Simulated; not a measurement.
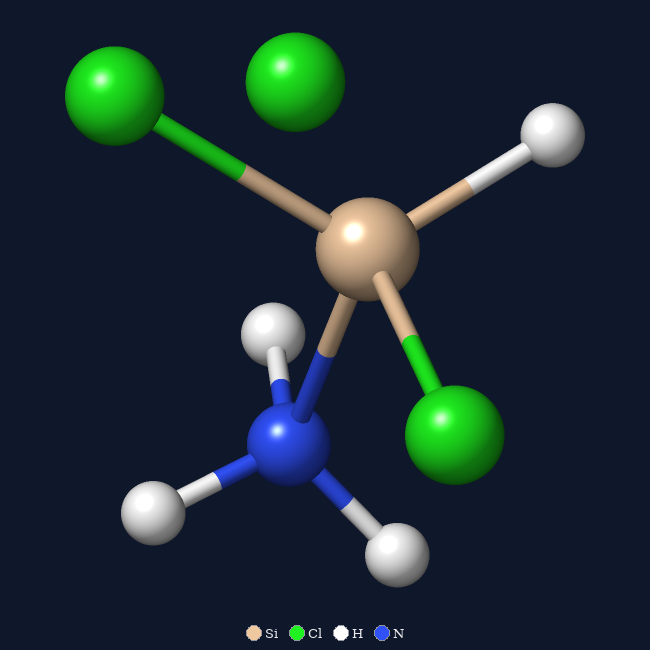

Sticks follow a distance rule. Harmonic vibrations computed with RKS PBE0-D4/def2-TZVP at a stationary point of the same level.

**How many imaginary frequencies does it have?**

A first-order saddle point: one imaginary frequency, 195i cm⁻¹.

**How many vibrational modes are there, and where do they lie?**

21 modes: 195i, 91, 147, 184, 229, 250, 394, 476, 578, 622, 693, 783, 903, 915, 1150, 1510, 1552, 1952, 2371, 3499, 3586 cm⁻¹.

A run of the PBE0-D4/def2-TZVP vibrational analysis behind this (9 atoms in its input) took 89 s of wall time on 8 threads of Arm Neoverse V2. The host was shared, and the program was a development build.
